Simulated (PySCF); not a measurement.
# C₃H₉FGeO: a tour of settings, part 2 of 2

PySCF 2.14.0. Atoms count from 0. Earlier steps stand in the parts before.

**5. Shielding tensors: LDA/pcSseg-1 in water**

The job: settings as JSON, then the geometry in Å.

```
{"job": {"kind": "nmr", "xc": "LDA", "basis": "pcSseg-1", "solvent": "water", "pop": true, "scf": {"guess": "sap"}}, "charge": 0, "multiplicity": 1}
C     -1.018417     1.043377     0.905200
C     -0.539554    -0.382122     0.642645
C     -1.005684    -0.858399    -0.731836
F     -0.413257    -0.067438    -1.696476
O      0.848576    -0.490731     0.769237
Ge     2.055292     0.000308    -0.420729
H     -0.659691     1.698687     0.113938
H     -2.104205     1.079947     0.940601
H     -0.617193     1.388838     1.853977
H     -0.974631    -1.060828     1.391561
H     -0.673316    -1.882017    -0.922246
H     -2.087612    -0.765882    -0.850248
H      2.086683    -0.964250    -1.570084
H      3.264566    -0.137142     0.442584
H      1.834030     1.405644    -0.890035
```

Level: GIAO LDA/pcSseg-1 NMR shielding, non-relativistic, IEF-PCM water.

Log:

```text
final grid: 117824 points
cycle   1  E = -2341.5772919600  dE =  2.077e+01  |g| = 6.869e+00  |ddm| = 2.310e+01
cycle   2  E = -2184.0218062355  dE =  1.576e+02  |g| = 2.403e+01  |ddm| = 3.143e+01
cycle   3  E = -2334.7357331054  dE = -1.507e+02  |g| = 1.071e+01  |ddm| = 1.761e+01
cycle   4  E = -2354.8969970197  dE = -2.016e+01  |g| = 6.123e+00  |ddm| = 8.323e+00
cycle   5  E = -2359.4285843907  dE = -4.532e+00  |g| = 4.930e+00  |ddm| = 7.455e+00
cycle   6  E = -2362.7771723944  dE = -3.349e+00  |g| = 3.238e+00  |ddm| = 7.823e+00
cycle   7  E = -2365.6360595249  dE = -2.859e+00  |g| = 1.528e+00  |ddm| = 3.589e+00
cycle   8  E = -2365.9900381330  dE = -3.540e-01  |g| = 9.052e-01  |ddm| = 1.662e+00
cycle   9  E = -2366.1101770049  dE = -1.201e-01  |g| = 3.856e-01  |ddm| = 8.081e-01
cycle  10  E = -2366.1287651038  dE = -1.859e-02  |g| = 1.910e-01  |ddm| = 3.317e-01
cycle  11  E = -2366.1359771749  dE = -7.212e-03  |g| = 4.630e-02  |ddm| = 1.428e-01
cycle  12  E = -2366.1364094616  dE = -4.323e-04  |g| = 1.161e-02  |ddm| = 4.521e-02
cycle  13  E = -2366.1364212127  dE = -1.175e-05  |g| = 8.854e-03  |ddm| = 1.535e-02
cycle  14  E = -2366.1364390781  dE = -1.787e-05  |g| = 1.434e-03  |ddm| = 7.161e-03
cycle  15  E = -2366.1364394795  dE = -4.013e-07  |g| = 1.642e-04  |ddm| = 1.185e-03
cycle  16  E = -2366.1364394859  dE = -6.488e-09  |g| = 4.582e-05  |ddm| = 2.190e-04
cycle  17  E = -2366.1364394864  dE = -4.952e-10  |g| = 3.215e-05  |ddm| = 7.444e-05
cycle  18  E = -2366.1364394866  dE = -1.592e-10  |g| = 6.620e-06  |ddm| = 2.419e-05
converged SCF energy = -2366.1364394866

GIAO shielding tensors (ppm)
atom      isotropic    diamagn.    paramagn.     s11        s22        s33       span
  0 C      166.142     250.546     -84.404    135.738    174.652    188.036     52.298
  1 C      105.392     245.058    -139.666     82.420     92.062    141.694     59.274
  2 C       84.819     246.859    -162.040     48.629     72.205    133.624     84.995
  3 F      433.559     475.952     -42.393    365.823    452.941    481.912    116.089
  4 O      308.385     403.407     -95.021    215.129    334.207    375.819    160.691
  5 Ge    1314.854    2756.715   -1441.861   1142.926   1229.912   1571.725    428.798
  6 H       29.233      31.077      -1.844     25.252     30.062     32.384      7.132
  7 H       30.254      29.365       0.889     25.639     27.300     37.824     12.185
  8 H       30.189      29.824       0.366     26.020     28.400     36.148     10.127
  9 H       26.607      29.769      -3.163     21.968     26.008     31.843      9.875
 10 H       25.858      29.521      -3.662     21.778     24.792     31.006      9.228
 11 H       26.067      28.874      -2.807     22.073     25.222     30.904      8.831
 12 H       25.759      28.711      -2.953     18.699     22.062     36.514     17.815
 13 H       26.250      28.521      -2.271     18.760     21.931     38.060     19.300
 14 H       25.525      28.871      -3.347     18.753     22.399     35.422     16.669
```

Run time: 43 s. Hardware: 1 thread, shared host.

Shifts follow as δ = σ(reference) − σ, with reference shieldings (ppm) from runs at the same level and on the same kind of geometry: ¹H TMS 31.24, ¹³C TMS 184.4. The references are single molecules in the same continuum. Atoms listed in one row are averaged.

| atoms | environment | σ (ppm) | δ (ppm) |
| --- | --- | --- | --- |
| C2 | sp3 CH2 bonded to F | 84.8 | 99.5 |
| C1 | sp3 CH bonded to O | 105.4 | 79.0 |
| C0 | methyl carbon | 166.1 | 18.2 |
| H12, H13, H14 | hydrogen on a germanium bonded to O | 25.84 | 5.40 |
| H10 | hydrogen on an sp3 CH2 bonded to F | 25.86 | 5.38 |
| H11 | hydrogen on an sp3 CH2 bonded to F | 26.07 | 5.17 |
| H9 | hydrogen on an sp3 CH bonded to O | 26.61 | 4.63 |
| H6, H7, H8 | hydrogen on a methyl carbon | 29.89 | 1.35 |
| F3 | fluorine on an sp3 carbon | 433.6 | – |
| O4 | oxygen bonded to C, Ge | 308.4 | – |
| Ge5 | germanium bonded to O, 3 H | 1315 | – |

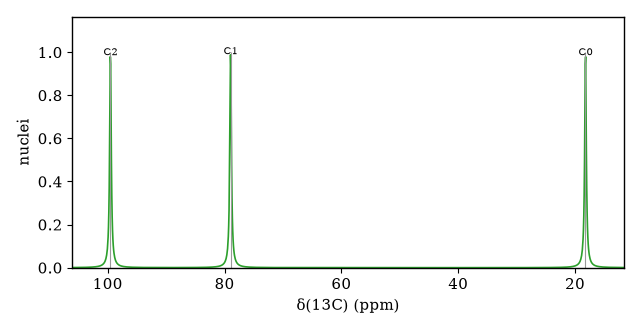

¹³C lines at the computed shifts, without couplings. Lines are broadened to a width of 0.33 ppm (Lorentzian).

Charges from the same density, by scheme (e):

| atoms | Mulliken | IAO | Hirshfeld | ESP fit |
| --- | --- | --- | --- | --- |
| C0 | -0.30 | -0.48 | -0.14 | -0.54 |
| C1 | -0.08 | 0.06 | 0.03 | 0.48 |
| C2 | 0.08 | -0.03 | 0.01 | -0.23 |
| F3 | -0.31 | -0.31 | -0.08 | -0.18 |
| O4 | -0.64 | -0.59 | -0.23 | -0.53 |
| Ge5 | 0.36 | 0.56 | 0.29 | 0.34 |

ESP fit charges:

C0 -0.54; C1 0.48; C2 -0.23; F3 -0.18; O4 -0.53; Ge5 0.34; H6 0.16; H7 0.14; H8 0.15; H9 0.02; H10 0.15; H11 0.17; H12 -0.04; H13 -0.04; H14 -0.04

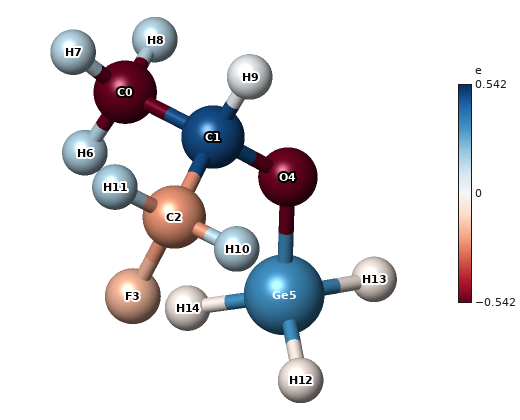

ESP fit charges, as colours on the atoms.

Mayer bond orders: C0–C1 1.04, C1–C2 1.02, C2–F3 0.87, C1–O4 0.94, O4–Ge5 0.86.

**6. Indirect couplings: wB97X-D/STO-3G**

Settings changed since step 5:

```diff
@@ -1,2 +1,2 @@
-{"job": {"kind": "nmr", "xc": "LDA", "basis": "pcSseg-1", "solvent": "water", "pop": true, "scf": {"guess": "sap"}}, "charge": 0, "multiplicity": 1}
+{"job": {"kind": "j", "xc": "wB97X-D", "basis": "STO-3G"}, "charge": 0, "multiplicity": 1}
 C     -1.018417     1.043377     0.905200
```

With the program's defaults for keys left out, this is: wB97X-D/STO-3G indirect spin-spin coupling, non-relativistic, gas phase.

Log:

```text
coarse grid: 55688 points
cycle   1  E = -2343.7474311189  dE = -1.596e+00  |g| = 7.334e-01  |ddm| = 4.531e+00
cycle   2  E = -2343.8678931540  dE = -1.205e-01  |g| = 5.442e-01  |ddm| = 1.875e+00
cycle   3  E = -2343.9534022177  dE = -8.551e-02  |g| = 5.475e-02  |ddm| = 7.722e-01
cycle   4  E = -2343.9544042666  dE = -1.002e-03  |g| = 1.277e-02  |ddm| = 9.349e-02
cycle   5  E = -2343.9544763217  dE = -7.206e-05  |g| = 4.057e-03  |ddm| = 2.996e-02
cycle   6  E = -2343.9544824916  dE = -6.170e-06  |g| = 6.624e-04  |ddm| = 7.021e-03
final grid: 117824 points
cycle   7  E = -2343.9548633870  dE = -8.588e-07  |g| = 5.389e-04  |ddm| = 3.459e-03
cycle   8  E = -2343.9548634863  dE = -9.935e-08  |g| = 2.725e-04  |ddm| = 1.245e-03
cycle   9  E = -2343.9548635117  dE = -2.535e-08  |g| = 5.086e-05  |ddm| = 4.125e-04
cycle  10  E = -2343.9548635138  dE = -2.162e-09  |g| = 1.570e-05  |ddm| = 1.849e-04
cycle  11  E = -2343.9548635140  dE = -1.737e-10  |g| = 2.189e-06  |ddm| = 5.497e-05
converged SCF energy = -2343.9548635140

Indirect spin-spin couplings (Hz)
  i      j    bonds     total        FC       PSO       DSO        SD
  0 C    1 C    1     24.655    25.087    -0.721     0.288         -
  0 C    2 C    2     -0.738    -0.766    -0.025     0.053         -
  0 C    3 F    3      0.075     0.095    -0.098     0.150    -0.072
  0 C    4 O    2     -0.403    -0.509     0.153    -0.047         -
  0 C    6 H    1     97.904    97.026    -0.124     1.002         -
  0 C    7 H    1     97.605    96.874    -0.145     0.877         -
  0 C    8 H    1     99.090    98.309    -0.116     0.896         -
  0 C    9 H    2     -3.022    -2.957    -0.041    -0.024         -
  0 C   10 H    3      3.312     3.629     0.087    -0.404         -
  0 C   11 H    3      0.603     0.487    -0.006     0.122         -
  0 C   13 H    4     -0.553    -0.180     0.046    -0.419         -
  0 C   14 H    4      0.247     0.039    -0.033     0.241         -
  1 C    2 C    1     22.526    22.966    -0.790     0.350         -
  1 C    3 F    2     10.162     6.816     2.044     0.330     0.971
  1 C    4 O    1     19.259    17.739     1.776    -0.256         -
  1 C    6 H    2     -4.506    -4.666    -0.030     0.191         -
  1 C    7 H    2     -3.130    -3.245     0.025     0.090         -
  1 C    8 H    2     -4.428    -4.534    -0.013     0.118         -
  1 C    9 H    1    108.670   107.436    -0.254     1.487         -
  1 C   10 H    2     -2.655    -2.787    -0.044     0.176         -
  1 C   11 H    2     -1.531    -1.657    -0.001     0.126         -
  1 C   12 H    3     -0.872    -0.582    -0.006    -0.284         -
  1 C   13 H    3      3.229     3.856     0.059    -0.687         -
  1 C   14 H    3     -0.379    -0.225    -0.038    -0.116         -
  2 C    3 F    1   -194.510  -197.476    -5.838     1.383     7.421
  2 C    4 O    2     -0.644    -0.608     0.027    -0.063         -
  2 C    6 H    3      1.218     1.100    -0.047     0.165         -
  2 C    7 H    3      0.535     0.407    -0.018     0.146         -
  2 C    8 H    3      3.998     4.247     0.101    -0.350         -
  2 C    9 H    2     -2.078    -2.272     0.022     0.172         -
  2 C   10 H    1    104.989   103.987    -0.364     1.366         -
  2 C   11 H    1    104.184   103.267    -0.389     1.307         -
  2 C   12 H    4      0.556     0.440    -0.060     0.176         -
  2 C   13 H    4     -0.841    -0.212     0.070    -0.699         -
  2 C   14 H    4     -0.287    -0.076    -0.013    -0.198         -
  3 F    4 O    3      3.283     1.557     1.814    -0.140     0.053
  3 F    6 H    4      0.683    -0.282    -0.828     1.767     0.027
  3 F    7 H    4      1.070     0.068     1.440    -0.195    -0.243
  3 F    8 H    4      0.197     0.581     0.753    -1.013    -0.123
  3 F    9 H    3     -2.517    -3.225     2.598    -1.496    -0.394
  3 F   10 H    2     31.624    23.112    11.217     0.198    -2.903
  3 F   11 H    2     32.066    23.393    11.433    -0.051    -2.710
  3 F   12 H    5      7.371     6.935    -1.698     1.841     0.294
  3 F   13 H    5      2.555     5.901     0.164    -3.510    -0.000
  3 F   14 H    5      5.798     5.798    -1.654     1.460     0.194
  4 O    6 H    3     -0.295    -0.164     0.008    -0.140         -
  4 O    7 H    3     -0.472    -0.645     0.026     0.147         -
  4 O    8 H    3      0.111     0.215     0.078    -0.182         -
  4 O    9 H    2    -10.931   -10.541    -0.225    -0.165         -
  4 O   10 H    3     -0.093     0.058     0.032    -0.183         -
  4 O   11 H    3      1.248     1.117    -0.026     0.157         -
  4 O   12 H    2     -0.503    -0.620    -0.244     0.361         -
  4 O   13 H    2    -18.582   -18.371    -0.321     0.110         -
  4 O   14 H    2      1.427     1.198    -0.157     0.385         -
  6 H    7 H    2    -13.677   -12.205     0.506    -1.978         -
  6 H    8 H    2    -13.583   -12.250     0.496    -1.828         -
  6 H    9 H    3      8.403    10.249     0.547    -2.392         -
  6 H   10 H    4     -1.709    -0.420     0.337    -1.625         -
  6 H   12 H    5     -1.466    -0.122     0.138    -1.483         -
  6 H   13 H    5     -1.656     0.017     0.175    -1.848         -
  6 H   14 H    5      2.572    -0.095    -0.447     3.114         -
  7 H    8 H    2    -14.234   -12.531     0.552    -2.254         -
  7 H    9 H    3      1.473     1.383    -0.029     0.118         -
  7 H   10 H    4     -1.362    -0.311     0.312    -1.363         -
  7 H   11 H    4      1.216    -0.040    -0.299     1.555         -
  7 H   12 H    5     -1.363    -0.028     0.248    -1.583         -
  7 H   13 H    5     -1.301     0.238     0.258    -1.796         -
  7 H   14 H    5     -0.612    -0.236     0.121    -0.497         -
  8 H    9 H    3      2.120     2.210     0.047    -0.136         -
  8 H   11 H    4     -1.440    -0.383     0.344    -1.401         -
  8 H   12 H    5     -2.009    -0.094     0.281    -2.196         -
  8 H   13 H    5     -0.506     0.163     0.053    -0.722         -
  8 H   14 H    5      0.324    -0.049    -0.079     0.452         -
  9 H   10 H    3      1.972     1.649    -0.012     0.335         -
  9 H   11 H    3      0.628     0.551     0.036     0.041         -
  9 H   12 H    4     -1.718    -0.432     0.203    -1.489         -
  9 H   13 H    4     -2.373    -0.806     0.185    -1.753         -
  9 H   14 H    4     -1.333     0.390     0.300    -2.023         -
 10 H   11 H    2     -9.838    -8.563     0.417    -1.692         -
 10 H   12 H    5      1.614    -0.059    -0.303     1.976         -
 10 H   13 H    5     -1.832     0.042     0.219    -2.093         -
 10 H   14 H    5     -1.585    -0.039     0.195    -1.741         -
 11 H   12 H    5     -1.079    -0.196     0.166    -1.050         -
 11 H   13 H    5     -1.414     0.659     0.315    -2.389         -
 11 H   14 H    5     -0.935     0.061     0.160    -1.156         -
 12 H   13 H    2     11.615    16.045     0.440    -4.871         -
 12 H   14 H    2     12.753    17.008     0.437    -4.692         -
 13 H   14 H    2      8.979    13.650     0.458    -5.129         -
```

Wall time 24 s (1 thread, shared host).

This basis has no tight s functions, so the Fermi-contact terms are rough.

This run: J(C2,F3) -194.5 Hz, J(C1,H9) 108.7 Hz, J(C2,H10) 105.0 Hz (means over like pairs).

**7. Side by side: spin-spin couplings**

Couplings (Hz), each a mean over the pairs like the one named, with basis size and wall time:

| run | C2–H10 | C1–H9 | C2–H11 | C0–H6 | C1–C2 | C0–C1 | F3–H10 | functions | time |
| --- | --- | --- | --- | --- | --- | --- | --- | --- | --- |
| HF/pcSseg-1 | 194.3 | 192.7 | 191.0 | 167.1 | 76.5 | 73.8 | 55.3 | 171 | 40 s |
| PBE0/def2-SVP | 199.0 | 188.2 | 197.0 | 166.9 | 88.0 | 87.3 | 59.9 | 147 | 50 s |
| wB97X-D/STO-3G | 105.0 | 108.7 | 104.2 | 98.2 | 22.5 | 24.7 | 31.6 | 52 | 24 s |

**8. What came out**

This closing draws on all 2 parts.

| quantity | value |
| --- | --- |
| largest coupling of the table (HF/pcSseg-1) | ¹J(C,H) C2–H10, 194.3 Hz |
| ¹³C shifts against TMS (LDA/pcSseg-1, water) | 99.5, 79.0, 18.2 ppm |
| ¹H shifts against TMS (LDA/pcSseg-1, water, means over atoms taken as alike) | 5.40, 5.38, 5.17, 4.63, 1.35 ppm |
| shieldings of F, O, Ge (LDA/pcSseg-1, water) | F3 433.6, O4 308.4, Ge5 1314.9 ppm |
| range of J(C2,H10), mean over like pairs | 105.0 to 199.0 Hz |
| property runs in this session | 5, of which 1 failed and 1 gave unsound results |

Single values in the summary come from the first run of each kind that ended normally (LDA/pcSseg-1; HF/pcSseg-1), which need not be the best level. In the run at HF/pcSseg-1, the largest coupling of the table is C2–H10, 194.3 Hz, of which the Fermi-contact term gives 193.3 Hz. Couplings across rotatable bonds belong to this one conformer; where others are populated, the observed values are averages. The most deshielded carbon is C2 (sp3 CH2 bonded to F), at 99.5 ppm: deshielded by the electronegative neighbour. At LDA/pcSseg-1: The widest tensor belongs to Ge5: span 429 ppm, with a paramagnetic part of -1442 ppm. The coupling C2–H10, as a mean over pairs of its kind, runs from 105.0 Hz (wB97X-D/STO-3G) to 199.0 Hz (PBE0/def2-SVP). Spin-orbit coupling is left out, which matters for shieldings and couplings at and beside the heavy atoms. Couplings from bases without tight functions are rough.
